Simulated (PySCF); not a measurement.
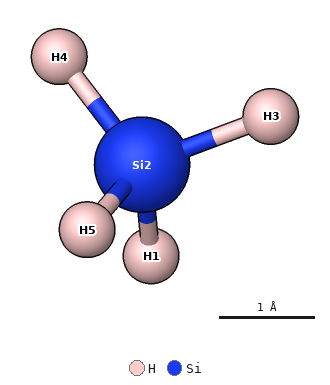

**Figure 1.** The input geometry (ball-and-stick view, seen at a tilt; atoms are numbered from 1 in the order of the input). Bond lengths as drawn: H–Si 1.48 Å.

Run report: SiH4, frequency calculation

System: SiH4.
Method: RKS PBE0-D4/def2-TZVP, density fitting (PySCF 2.14.0).

The geometry comes from this level: PBE0-D4/def2-TZVP.

### What the program printed
```
Vibrations: 906.47 906.49 906.50 968.25 968.25 2233.96 2243.63 2243.68 2243.70 cm⁻¹, zero-point energy 0.844389 eV
Total energy -7939.121162 eV, <S^2> 0.0000
```

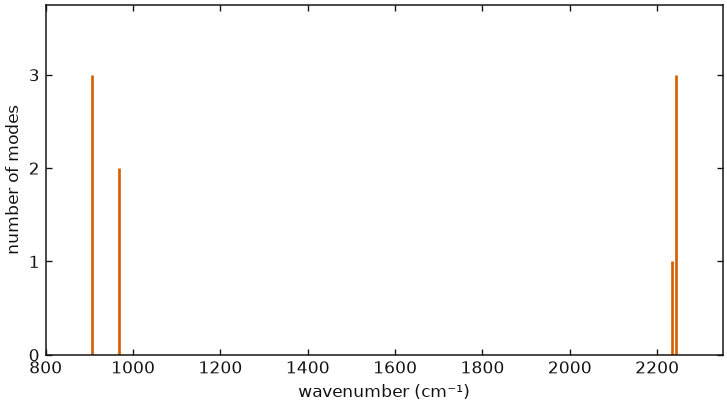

**Figure 2.** Harmonic vibrational wavenumbers from the force constants; neighbouring modes closer than 6 cm⁻¹ are counted in one stick. 9 modes from 906 to 2244 cm⁻¹, none imaginary.

This output came from the following input.

### The input
```python
import json, numpy as np
from pyscf import gto, scf, dft, mp, cc
EV, BOHR = 27.211386245988, 0.529177210903
mol = gto.M(atom="""
H 1.206639 0.581464 0.470188
Si 2.011798 -0.538045 1.020584
H 3.223818 -0.733335 0.185477
H 2.416365 -0.218874 2.413062
H 1.200365 -1.781451 1.013618
""", basis="def2-tzvp", charge=0, spin=0, max_memory=8670, verbose=0)
def mean_field(mol, dm=None):
    mf = dft.RKS(mol, xc="pbe0").density_fit()
    mf.conv_tol = 1e-9; mf.grids.level = 4
    mf.kernel(dm0=dm)
    if not mf.converged: mf = mf.newton().run(mf.mo_coeff, mf.mo_occ)
    assert mf.converged
    return mf
def d4(mol):
    from pyscf.dispersion.dftd4 import DFTD4Dispersion
    real = gto.M(atom=[(mol.atom_pure_symbol(i), mol.atom_coord(i)) for i in range(5)], unit='B', charge=mol.charge, spin=None, basis='def2-svp', verbose=0)
    r = DFTD4Dispersion(real, xc="pbe0", atm=True).get_dispersion(grad=True); return r["energy"], r["gradient"]
def energy_and_gradient(mol, dm=None):
    mf = mean_field(mol, dm); e, g = d4(mol)
    return mf, (mf.e_tot + e) * EV, (mf.nuc_grad_method().kernel()[:5] + g) * EV / BOHR
out = {}
from pyscf.hessian import thermo
mf = mean_field(mol); n = mol.natm; h = mf.Hessian().kernel(); x0 = mol.atom_coords()
for i in range(n):
    for a in range(3):
        g = []
        for s in (1, -1):
            x = x0.copy(); x[i, a] += s * 0.005; g.append(d4(mol.set_geom_(x, unit='B', inplace=False))[1])
        h[i, :, a, :] += (g[0] - g[1]) / 0.01
for i in range(n): h[i, i] -= h[i].sum(0)  # translational sum rule: the analytic Hessian lacks the grid's response
w = thermo.harmonic_analysis(mol, h, imaginary_freq=False)['freq_wavenumber']; r = w[w > 0] * 1.239842e-4; T = [298.15, 498.15, 698.15, 898.15]
print("Vibrations: " + " ".join(f"{a:.2f}" for a in w) + f" cm⁻¹, zero-point energy {r.sum() / 2:.6f} eV")
A = [r.sum() / 2 + 8.617333e-5 * t * np.log(1 - np.exp(-r / 8.617333e-5 / t)).sum() for t in T]
out.update(energy=(mf.e_tot + d4(mol)[0]) * EV, converged=True, hessian=(h.transpose(0, 2, 1, 3).reshape(3 * n, -1) * EV / BOHR**2).round(5).tolist(), temperatures=T, free_energy=A)
out['s2'] = mf.spin_square()[0]; out['nelec'] = mol.nelec
print(f"Total energy {out['energy']:.6f} eV, <S^2> {out['s2']:.4f}")
json.dump(out, open("out.json", "w"), default=float)
```

Command:
```bash
OMP_NUM_THREADS=4 python run.py
```

### Key numbers

| quantity | value |
| --- | --- |
| outcome | converged |
| total energy | −7939.1212 eV |
| hardware | 4 threads of Arm Neoverse V2, 23 GiB of memory available, shared host |
| wall time | 11 s (CPU time 37 s) |
| peak memory | 0.85 GiB |
